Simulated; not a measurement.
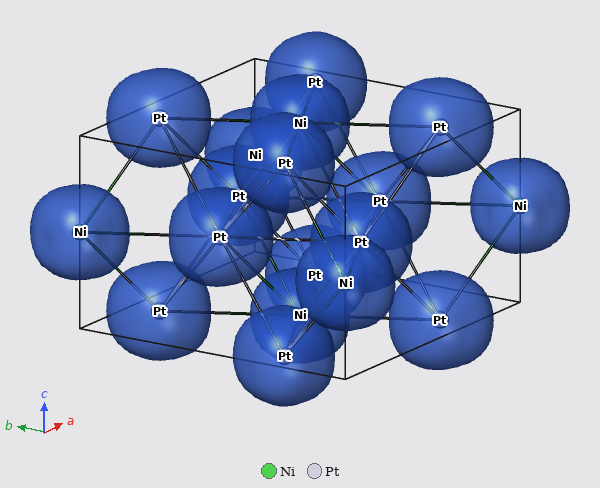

NiPt4. Isosurfaces of the spin density (up minus down) at +0.015 (blue) and −0.015 e/Å³ (red), seen at an oblique angle. Sticks mark near contacts.

Space group I4/m; a structure generated by program, which may or may not match a known phase; spin-polarised.

The calculation used DFT PBE, scalar-relativistic, plane waves, PAW.

The density is the valence pseudo-density of a PAW calculation; it isn't the true density close to the nuclei.

Q: Describe the spin distribution.

A: The largest spin moments sit on Ni: +0.7 μB (×2) in one cell of 10 atoms, with smaller moments on other sites: Pt (up to +0.21 μB): parallel moments (a ferromagnetic arrangement) in this solution. The cell of the calculation (5 atoms) carries 1.5 μB of net spin moment. Only one sign reaches the isovalue.

The run behind this (5 atoms in its input, 2 SCF iterations) took 97 s (wall time) on 4 threads of Arm Neoverse V1, with a peak memory of 1.7 GiB. The host was shared, and the program was a development build.
